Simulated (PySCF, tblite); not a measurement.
# C₃HF₄O₂−, a complex of two parts as drawn: infrared bands, NMR shifts, interaction energy, spin-spin couplings, core binding energies and electronic excitations, part 3 of 4

tblite 0.8.0 and PySCF 2.14.0. Atoms count from 0, parts from 1. Earlier steps stand in the parts before.

### Step 7. X-ray photoelectron lines: SCAN, X2C

The job: settings as JSON, then the geometry in Å.

```
{"job": {"kind": "xps", "holes": 3}, "charge": -1, "multiplicity": 1, "parts": [{"atoms": "0-5", "charge": 0, "multiplicity": 1}, {"atoms": "6-9", "charge": -1, "multiplicity": 1}]}
F     -0.033247     1.509634     0.574260
C      0.314379     0.262526    -0.025172
F      0.793819     0.657605    -1.309759
C     -1.018565    -0.409423    -0.307599
F     -1.614193    -0.789763     0.866490
F     -0.819859    -1.599516    -0.956471
O     -1.992834     0.304134    -1.048567
C     -3.150095    -0.284911    -1.287768
O     -4.044215     0.221689    -1.899692
H     -3.232075    -1.309663    -0.867394
```

Method: delta-SCF UKS SCAN, pcX-2 on the ionised atom, pcseg-1 elsewhere, spin-free X2C.

The program printed:

```text
ground state, core basis on atom 1 (C), 162 functions
  cycle   1  E = -664.67939682  |g| = 1.18e+00
  cycle   2  E = -663.77538579  |g| = 2.48e+00
  cycle   3  E = -664.87949778  |g| = 4.59e-01
  cycle   4  E = -664.91802848  |g| = 1.56e-01
  cycle   5  E = -664.92213476  |g| = 4.93e-02
  cycle   6  E = -664.92255151  |g| = 1.77e-02
  cycle   7  E = -664.92260021  |g| = 5.05e-03
  cycle   8  E = -664.92260504  |g| = 8.73e-04
  cycle   9  E = -664.92260376  |g| = 3.99e-04
  E(ground) = -664.92167109 Eh
hole in C 1s of atom 1
  cycle   1  E = -653.79146028  |g| = 1.49e+00
  cycle   2  E = -644.96050065  |g| = 3.60e+00
  cycle   3  E = -651.29341418  |g| = 1.97e+00
  cycle   4  E = -654.20208037  |g| = 5.95e-01
  cycle   5  E = -654.17647806  |g| = 6.41e-01
  cycle   6  E = -654.32021715  |g| = 1.96e-01
  cycle   7  E = -654.33414677  |g| = 5.34e-02
  cycle   8  E = -654.33507774  |g| = 2.02e-02
  cycle   9  E = -654.33523446  |g| = 6.47e-03
  cycle  10  E = -654.33525186  |g| = 2.81e-03
  cycle  11  E = -654.33525607  |g| = 1.78e-03
  cycle  12  E = -654.33525817  |g| = 6.43e-04
  cycle  13  E = -654.33525890  |g| = 4.22e-04
  E(ion) = -654.33850858 Eh   <S^2> = 0.7750   hole on atom = 1.000   binding energy = 287.983 eV
ground state, core basis on atom 3 (C), 162 functions
  cycle   1  E = -664.92808067  |g| = 6.30e-02
  cycle   2  E = -664.92795712  |g| = 3.84e-02
  cycle   3  E = -664.92796173  |g| = 3.79e-02
  cycle   4  E = -664.92820478  |g| = 1.15e-02
  cycle   5  E = -664.92822686  |g| = 2.36e-03
  cycle   6  E = -664.92822738  |g| = 5.91e-04
  cycle   7  E = -664.92822770  |g| = 1.17e-04
  E(ground) = -664.92699245 Eh
hole in C 1s of atom 3
  cycle   1  E = -653.63532408  |g| = 1.51e+00
  cycle   2  E = -647.62443876  |g| = 3.75e+00
  cycle   3  E = -653.75117261  |g| = 1.02e+00
  cycle   4  E = -654.00890359  |g| = 7.00e-01
  cycle   5  E = -654.15513012  |g| = 2.70e-01
  cycle   6  E = -654.17770745  |g| = 1.44e-01
  cycle   7  E = -654.18491903  |g| = 2.24e-02
  cycle   8  E = -654.18507133  |g| = 1.35e-02
  cycle   9  E = -654.18513936  |g| = 5.72e-03
  cycle  10  E = -654.18515724  |g| = 2.19e-03
  cycle  11  E = -654.18516082  |g| = 1.51e-03
  cycle  12  E = -654.18516137  |g| = 6.91e-04
  cycle  13  E = -654.18516178  |g| = 3.31e-04
  E(ion) = -654.18591231 Eh   <S^2> = 0.7875   hole on atom = 1.000   binding energy = 292.280 eV
ground state, core basis on atom 6 (O), 162 functions
  cycle   1  E = -664.94644454  |g| = 1.03e-01
  cycle   2  E = -664.94479487  |g| = 1.08e-01
  cycle   3  E = -664.94591401  |g| = 7.29e-02
  cycle   4  E = -664.94677995  |g| = 2.35e-02
  cycle   5  E = -664.94688793  |g| = 2.49e-03
  cycle   6  E = -664.94689045  |g| = 8.16e-04
  cycle   7  E = -664.94688971  |g| = 1.86e-04
  E(ground) = -664.94356895 Eh
hole in O 1s of atom 6
  cycle   1  E = -644.42245867  |g| = 2.23e+00
  cycle   2  E = -641.97576756  |g| = 3.06e+00
  cycle   3  E = -644.60619404  |g| = 1.19e+00
  cycle   4  E = -645.08363186  |g| = 6.63e-01
  cycle   5  E = -644.02889631  |g| = 1.00e+00
  cycle   6  E = -645.22365289  |g| = 2.49e-01
  cycle   7  E = -645.24421650  |g| = 1.18e-01
  cycle   8  E = -645.24907033  |g| = 6.76e-02
  cycle   9  E = -645.25101167  |g| = 4.10e-02
  cycle  10  E = -645.25177925  |g| = 1.28e-02
  cycle  11  E = -645.01186351  |g| = 4.79e-01
  cycle  12  E = -645.01739167  |g| = 4.71e-01
  cycle  13  E = -645.01788306  |g| = 4.70e-01
  cycle  14  E = -645.01799410  |g| = 4.70e-01
  cycle  15  E = -645.01809379  |g| = 4.70e-01
  cycle  16  E = -645.01796848  |g| = 4.71e-01
  cycle  17  E = -645.02344728  |g| = 4.65e-01
  cycle  18  E = -645.25182202  |g| = 9.94e-03
  cycle  19  E = -645.25183072  |g| = 8.76e-03
  cycle  20  E = -645.25189654  |g| = 2.38e-03
  cycle  21  E = -645.25190174  |g| = 1.29e-03
  cycle  22  E = -645.25188609  |g| = 4.39e-03
  cycle  23  E = -645.25190104  |g| = 1.77e-03
  cycle  24  E = -645.25190351  |g| = 9.24e-04
  cycle  25  E = -645.25190435  |g| = 6.76e-04
  cycle  26  E = -645.25190382  |g| = 3.81e-04
  E(ion) = -645.25003318 Eh   <S^2> = 0.7986   hole on atom = 1.000   binding energy = 535.888 eV

== part 1 alone, relaxed ==
ground state, core basis on atom 1 (C), 115 functions
  cycle   1  E = -475.62216375  |g| = 7.08e-01
  cycle   2  E = -475.42293941  |g| = 1.31e+00
  cycle   3  E = -475.70019133  |g| = 6.87e-02
  cycle   4  E = -475.70097453  |g| = 1.81e-02
  cycle   5  E = -475.70096922  |g| = 1.78e-02
  cycle   6  E = -475.70105139  |g| = 2.21e-03
  cycle   7  E = -475.70105074  |g| = 1.48e-03
  cycle   8  E = -475.70105043  |g| = 8.21e-05
  E(ground) = -475.69161429 Eh
hole in C 1s of atom 1
  cycle   1  E = -464.26016285  |g| = 1.51e+00
  cycle   2  E = -462.92333194  |g| = 2.36e+00
  cycle   3  E = -464.70354633  |g| = 5.67e-01
  cycle   4  E = -464.76665682  |g| = 3.56e-01
  cycle   5  E = -464.80353791  |g| = 1.11e-01
  cycle   6  E = -464.80868813  |g| = 1.85e-02
  cycle   7  E = -464.80883986  |g| = 1.31e-02
  cycle   8  E = -464.80892951  |g| = 5.30e-03
  cycle   9  E = -464.80896988  |g| = 2.20e-03
  cycle  10  E = -464.80898406  |g| = 7.48e-04
  cycle  11  E = -464.80898410  |g| = 5.55e-04
  cycle  12  E = -464.80898638  |g| = 3.41e-04
  E(ion) = -464.80309618 Eh   <S^2> = 0.7954   hole on atom = 1.000   binding energy = 296.292 eV
ground state, core basis on atom 3 (C), 115 functions
  cycle   1  E = -475.70096367  |g| = 6.03e-02
  cycle   2  E = -475.70089355  |g| = 3.08e-02
  cycle   3  E = -475.70083551  |g| = 3.46e-02
  cycle   4  E = -475.70104579  |g| = 5.13e-03
  cycle   5  E = -475.70105327  |g| = 1.67e-03
  cycle   6  E = -475.70105377  |g| = 2.68e-04
  E(ground) = -475.69161425 Eh
hole in C 1s of atom 3
  cycle   1  E = -464.26027015  |g| = 1.51e+00
  cycle   2  E = -462.92435674  |g| = 2.36e+00
  cycle   3  E = -464.70354052  |g| = 5.67e-01
  cycle   4  E = -464.76667380  |g| = 3.56e-01
  cycle   5  E = -464.80353631  |g| = 1.11e-01
  cycle   6  E = -464.80868856  |g| = 1.85e-02
  cycle   7  E = -464.80883862  |g| = 1.31e-02
  cycle   8  E = -464.80892934  |g| = 5.30e-03
  cycle   9  E = -464.80896981  |g| = 2.20e-03
  cycle  10  E = -464.80898428  |g| = 7.51e-04
  cycle  11  E = -464.80898504  |g| = 5.75e-04
  cycle  12  E = -464.80898572  |g| = 3.36e-04
  E(ion) = -464.80309327 Eh   <S^2> = 0.7954   hole on atom = 1.000   binding energy = 296.292 eV

== part 2 alone, relaxed ==
ground state, core basis on atom 0 (O), 78 functions
  cycle   1  E = -189.03924301  |g| = 1.07e+00
  cycle   2  E = -188.39874583  |g| = 2.10e+00
  cycle   3  E = -189.24549553  |g| = 2.10e-01
  cycle   4  E = -189.24587841  |g| = 2.11e-01
  cycle   5  E = -189.25426247  |g| = 4.50e-02
  cycle   6  E = -189.25465040  |g| = 1.28e-02
  cycle   7  E = -189.25468560  |g| = 2.20e-03
  cycle   8  E = -189.25468909  |g| = 2.69e-04
  E(ground) = -189.26061688 Eh
hole in O 1s of atom 0
  cycle   1  E = -168.93571607  |g| = 2.22e+00
  cycle   2  E = -168.10110956  |g| = 2.44e+00
  cycle   3  E = -169.41856977  |g| = 9.20e-01
  cycle   4  E = -169.59617331  |g| = 6.35e-01
  cycle   5  E = -169.75235944  |g| = 7.41e-02
  cycle   6  E = -169.75410345  |g| = 2.69e-02
  cycle   7  E = -169.75441429  |g| = 4.77e-03
  cycle   8  E = -169.75442677  |g| = 1.14e-03
  cycle   9  E = -169.75442766  |g| = 3.90e-04
  E(ion) = -169.76143922 Eh   <S^2> = 0.7638   hole on atom = 1.000   binding energy = 530.600 eV
```

Wall time 39 s (1 thread of Intel Xeon 6975P-C, shared host); peak memory 0.47 GiB.

The holes in one table. −ε is the ground-state orbital energy:

| hole | stands for | environment | ΔSCF (eV) | −ε (eV) | ⟨S²⟩ |
| --- | --- | --- | --- | --- | --- |
| C1s on C1 | C1 | carbon bonded to C, 2 F | 287.98 | 270.5 | 0.775 |
| C1s on C3 | C3 | carbon bonded to C, 2 F, O | 292.28 | 274.9 | 0.788 |
| O1s on O6 | O6 | oxygen bonded to 2 C | 535.89 | 514.5 | 0.799 |

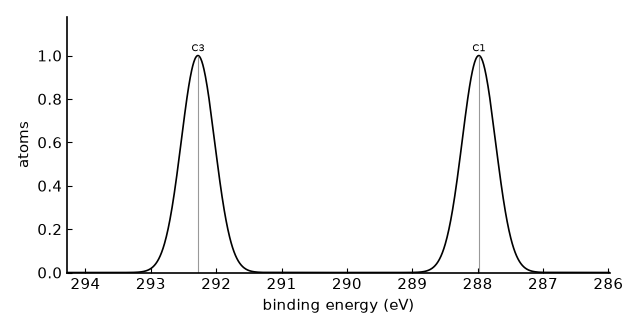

The C1s photoelectron lines, weighted by the number of atoms. Only 2 of the 3 C atoms are covered by sound results. Lines are broadened to a width of 0.60 eV (Gaussian).

What binding changes (parts relaxed alone, same level, their own basis):

```csv
hole,alone (eV),in the cluster,change (eV)
C1s on C1,296.29,287.98,-8.31
C1s on C3,296.29,292.28,-4.01
O1s on O6,530.60,535.89,+5.29
```

### Step 8. Excited states and response: PBE/6-31G in cyclohexane

Settings changed since step 7:

```diff
@@ -1,2 +1,2 @@
-{"job": {"kind": "xps", "holes": 3}, "charge": -1, "multiplicity": 1, "parts": [{"atoms": "0-5", "charge": 0, "multiplicity": 1}, {"atoms": "6-9", "charge": -1, "multiplicity": 1}]}
+{"job": {"kind": "uv", "xc": "PBE", "basis": "6-31G", "nstates": 1, "ntriplets": 4, "tda": false, "solvent": "cyclohexane", "scf": {"damp": 0.3, "guess": "sap"}}, "charge": -1, "multiplicity": 1, "parts": [{"atoms": "0-5", "charge": 0, "multiplicity": 1}, {"atoms": "6-9", "charge": -1, "multiplicity": 1}]}
 F     -0.033247     1.509634     0.574260
```

Method: TDDFT PBE/6-31G, vertical, IEF-PCM cyclohexane (non-equilibrium linear response), core orbitals frozen in the response.

The program printed:

```text
damping 0.30 in the first 6 cycles
final grid: 107832 points
cycle   1  E = -658.8679207570  dE =  3.495e+00  |g| = 4.327e+00  |ddm| = 1.026e+01
cycle   2  E = -649.6052875612  dE =  9.263e+00  |g| = 6.810e+00  |ddm| = 1.172e+01
cycle   3  E = -632.9090649708  dE =  1.670e+01  |g| = 7.370e+00  |ddm| = 1.787e+01
cycle   4  E = -617.7030386144  dE =  1.521e+01  |g| = 8.550e+00  |ddm| = 2.024e+01
cycle   5  E = -558.1656487455  dE =  5.954e+01  |g| = 9.870e+00  |ddm| = 9.675e+01
cycle   6  E = -544.1310972356  dE =  1.403e+01  |g| = 1.101e+01  |ddm| = 1.029e+02
cycle   7  E = -521.3320916581  dE =  2.280e+01  |g| = 8.817e+00  |ddm| = 9.357e+01
cycle   8  E = -623.2998692336  dE = -1.020e+02  |g| = 7.507e+00  |ddm| = 8.828e+01
cycle   9  E = -642.3792118627  dE = -1.908e+01  |g| = 7.779e+00  |ddm| = 1.779e+01
cycle  10  E = -632.1546583371  dE =  1.022e+01  |g| = 6.623e+00  |ddm| = 1.820e+01
cycle  11  E = -645.5189639975  dE = -1.336e+01  |g| = 5.909e+00  |ddm| = 9.142e+00
cycle  12  E = -659.9832949774  dE = -1.446e+01  |g| = 3.851e+00  |ddm| = 8.197e+00
cycle  13  E = -642.3533865341  dE =  1.763e+01  |g| = 6.288e+00  |ddm| = 7.365e+00
cycle  14  E = -643.0650322912  dE = -7.116e-01  |g| = 6.200e+00  |ddm| = 1.059e+00
cycle  15  E = -641.7154551377  dE =  1.350e+00  |g| = 6.639e+00  |ddm| = 1.360e+00
cycle  16  E = -635.8966415949  dE =  5.819e+00  |g| = 8.858e+00  |ddm| = 2.482e+01
cycle  17  E = -661.4708394827  dE = -2.557e+01  |g| = 3.166e+00  |ddm| = 2.162e+01
cycle  18  E = -662.0260025906  dE = -5.552e-01  |g| = 2.145e+00  |ddm| = 3.804e+00
cycle  19  E = -663.6402747885  dE = -1.614e+00  |g| = 1.083e+00  |ddm| = 3.362e+00
cycle  20  E = -663.8867819786  dE = -2.465e-01  |g| = 3.186e-01  |ddm| = 1.541e+00
cycle  21  E = -663.8938182360  dE = -7.036e-03  |g| = 2.604e-01  |ddm| = 5.737e-01
cycle  22  E = -663.9091200087  dE = -1.530e-02  |g| = 7.532e-02  |ddm| = 3.395e-01
cycle  23  E = -663.9100509224  dE = -9.309e-04  |g| = 3.105e-02  |ddm| = 7.457e-02
cycle  24  E = -663.9101938097  dE = -1.429e-04  |g| = 1.854e-02  |ddm| = 4.819e-02
cycle  25  E = -663.9102620913  dE = -6.828e-05  |g| = 3.098e-03  |ddm| = 1.678e-02
cycle  26  E = -663.9102639147  dE = -1.823e-06  |g| = 1.277e-03  |ddm| = 4.552e-03
cycle  27  E = -663.9102642789  dE = -3.643e-07  |g| = 3.409e-04  |ddm| = 1.479e-03
cycle  28  E = -663.9102642898  dE = -1.090e-08  |g| = 2.670e-04  |ddm| = 5.189e-04
cycle  29  E = -663.9102643029  dE = -1.307e-08  |g| = 1.695e-05  |ddm| = 2.735e-04
cycle  30  E = -663.9102643029  dE = -5.230e-12  |g| = 1.934e-05  |ddm| = 4.453e-05
converged SCF energy = -663.9102643029

Static polarisability (au): isotropic 43.663, principal 31.893 35.726 63.370

Singlet excitations
state   eV       nm        f      main configurations
  1   1.0035   1235.5   0.00001   H->L 1.00

Triplet excitations (Tamm-Dancoff, eV): 0.9644 4.1122 4.3555 4.8511

== part 1 alone, relaxed ==
damping 0.30 in the first 6 cycles
final grid: 68832 points
cycle   1  E = -474.1134206576  dE =  3.380e-01  |g| = 1.856e+00  |ddm| = 3.003e+00
cycle   2  E = -474.0511022673  dE =  6.232e-02  |g| = 2.243e+00  |ddm| = 3.762e+00
cycle   3  E = -474.0981241998  dE = -4.702e-02  |g| = 2.120e+00  |ddm| = 3.711e+00
cycle   4  E = -473.8829882737  dE =  2.151e-01  |g| = 2.480e+00  |ddm| = 4.003e+00
cycle   5  E = -473.9570529983  dE = -7.406e-02  |g| = 2.297e+00  |ddm| = 4.107e+00
cycle   6  E = -469.8645911654  dE =  4.092e+00  |g| = 5.255e+00  |ddm| = 8.507e+00
cycle   7  E = -465.0219562186  dE =  4.843e+00  |g| = 6.085e+00  |ddm| = 2.400e+01
cycle   8  E = -474.8904322941  dE = -9.868e+00  |g| = 5.316e-01  |ddm| = 2.681e+01
cycle   9  E = -474.8978509513  dE = -7.419e-03  |g| = 3.967e-01  |ddm| = 6.014e-01
cycle  10  E = -474.9351630052  dE = -3.731e-02  |g| = 5.837e-02  |ddm| = 3.397e-01
cycle  11  E = -474.9357832994  dE = -6.203e-04  |g| = 7.029e-03  |ddm| = 5.737e-02
cycle  12  E = -474.9357893193  dE = -6.020e-06  |g| = 5.626e-03  |ddm| = 9.007e-03
cycle  13  E = -474.9357944018  dE = -5.082e-06  |g| = 1.707e-04  |ddm| = 4.141e-03
cycle  14  E = -474.9357944060  dE = -4.237e-09  |g| = 7.359e-05  |ddm| = 1.544e-04
cycle  15  E = -474.9357944069  dE = -8.783e-10  |g| = 7.130e-06  |ddm| = 5.883e-05
converged SCF energy = -474.9357944069

Static polarisability (au): isotropic 22.042, principal 10.603 22.667 32.856

Singlet excitations
state   eV       nm        f      main configurations
  1   6.5953    188.0   0.00000   H->L+1 1.00

Triplet excitations (Tamm-Dancoff, eV): 4.6259 6.0098 7.2214 8.1328

== part 2 alone, relaxed ==
damping 0.30 in the first 6 cycles
final grid: 39000 points
cycle   1  E = -188.5246702507  dE =  4.014e-02  |g| = 1.305e+00  |ddm| = 3.484e+00
cycle   2  E = -188.8693273146  dE = -3.447e-01  |g| = 6.352e-01  |ddm| = 2.914e+00
cycle   3  E = -188.9384193001  dE = -6.909e-02  |g| = 3.798e-01  |ddm| = 1.391e+00
cycle   4  E = -188.9526683202  dE = -1.425e-02  |g| = 3.002e-01  |ddm| = 8.822e-01
cycle   5  E = -188.9526961780  dE = -2.786e-05  |g| = 3.049e-01  |ddm| = 6.560e-01
cycle   6  E = -188.9003980385  dE =  5.230e-02  |g| = 6.053e-01  |ddm| = 8.234e-01
cycle   7  E = -188.6510217407  dE =  2.494e-01  |g| = 1.271e+00  |ddm| = 1.917e+00
cycle   8  E = -188.9701109941  dE = -3.191e-01  |g| = 3.929e-02  |ddm| = 1.444e+00
cycle   9  E = -188.9701894742  dE = -7.848e-05  |g| = 3.919e-02  |ddm| = 7.266e-02
cycle  10  E = -188.9704323888  dE = -2.429e-04  |g| = 2.073e-02  |ddm| = 5.195e-02
cycle  11  E = -188.9705223221  dE = -8.993e-05  |g| = 1.933e-03  |ddm| = 2.112e-02
cycle  12  E = -188.9705234997  dE = -1.178e-06  |g| = 1.120e-04  |ddm| = 4.275e-03
cycle  13  E = -188.9705235022  dE = -2.534e-09  |g| = 4.871e-06  |ddm| = 1.225e-04
cycle  14  E = -188.9705235022  dE = -5.997e-12  |g| = 6.593e-07  |ddm| = 1.016e-05
converged SCF energy = -188.9705235022

Static polarisability (au): isotropic 18.528, principal 8.446 21.567 25.571

Singlet excitations
state   eV       nm        f      main configurations
  1   5.9989    206.7   0.00274   H->L 1.00

Triplet excitations (Tamm-Dancoff, eV): 5.5164 5.6752 5.7640 6.9610
```

Run time: 13 s. Hardware: 1 thread of Intel Xeon 6975P-C, shared host; peak memory 0.54 GiB.

The orbitals next to the gap, with their largest atomic shares:

```
orbital     eV                      atoms
 HOMO−3  -5.24  F2 31 %, F0 30 %, O8 11 %
 HOMO−2  -4.95           F2 49 %, F0 49 %
 HOMO−1  -4.60    O8 62 %, H9 9 %, O6 8 %
   HOMO  -0.41  C1 66 %, F2 11 %, F0 11 %
   LUMO   0.58  C7 55 %, O8 31 %, O6 10 %
 LUMO+1   4.09  C3 34 %, C1 23 %, F5 10 %
 LUMO+2   4.26  C7 27 %, H9 24 %, C3 15 %
```

Further results of this job:

| property | computed |
| --- | --- |
| polarisability (Å³) | 6.47 |
| HOMO–LUMO gap (eV) | 0.99 |
| −ε(HOMO) (eV) | 0.41 |

Against the parts alone, each relaxed by itself:

```csv
part,S1 alone (eV),f,α alone (Å³)
1,6.60,0.000,3.27
2,6.00,0.003,2.75
```

(Continued in part 4 of 4.)
